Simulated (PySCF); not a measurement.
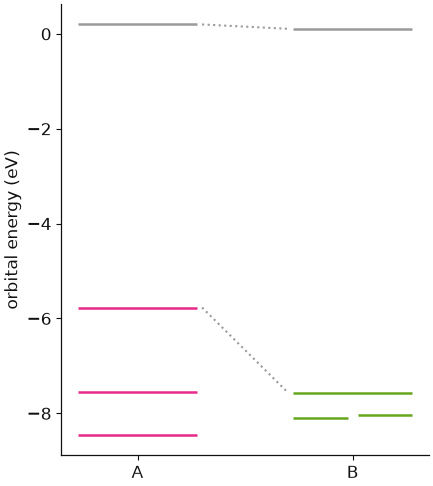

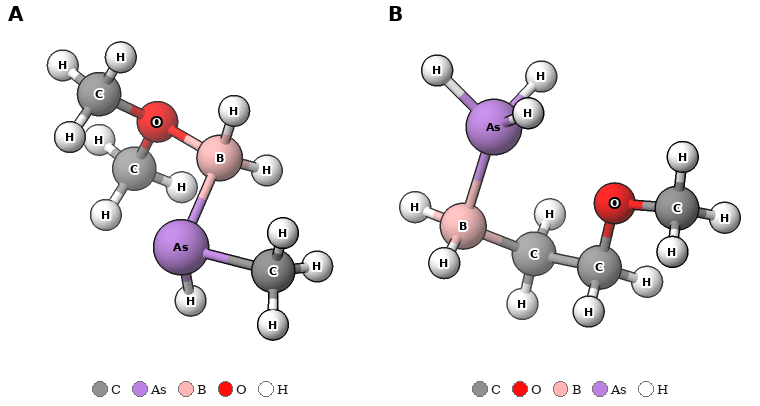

Related molecules: A is C₃H₁₂AsBO, SMILES C[AsH][BH2-][O+](C)C; B is C₃H₁₂AsBO, SMILES COCC[BH2-][AsH3+]. Frontier orbital energies, PBE0/def2-SVPD, PySCF 2.14.0, at a GFN2-xTB geometry (no frequency check); drawn are at most three filled levels and, in grey, the LUMO with any level within 0.03 eV of it; dotted lines join the HOMOs and the LUMOs.

### What does the change do to the frontier levels?

From A to B the HOMO falls by 1.80 eV and the LUMO falls by 0.09 eV, so the separation goes from 5.97 to 7.67 eV.

Caveats, for all or some of the runs: empty levels above zero depend strongly on the basis; one conformer of a flexible molecule; the tight-binding geometry is rougher than a DFT one and adds to the error.

Of two timed runs behind this (TDDFT PBE0/def2-SVPD; inputs of 18 atoms), the shorter needed 84 s of wall time and the longer 93 s, on one thread of Arm Neoverse N1. The hosts were shared, so the times are rough.
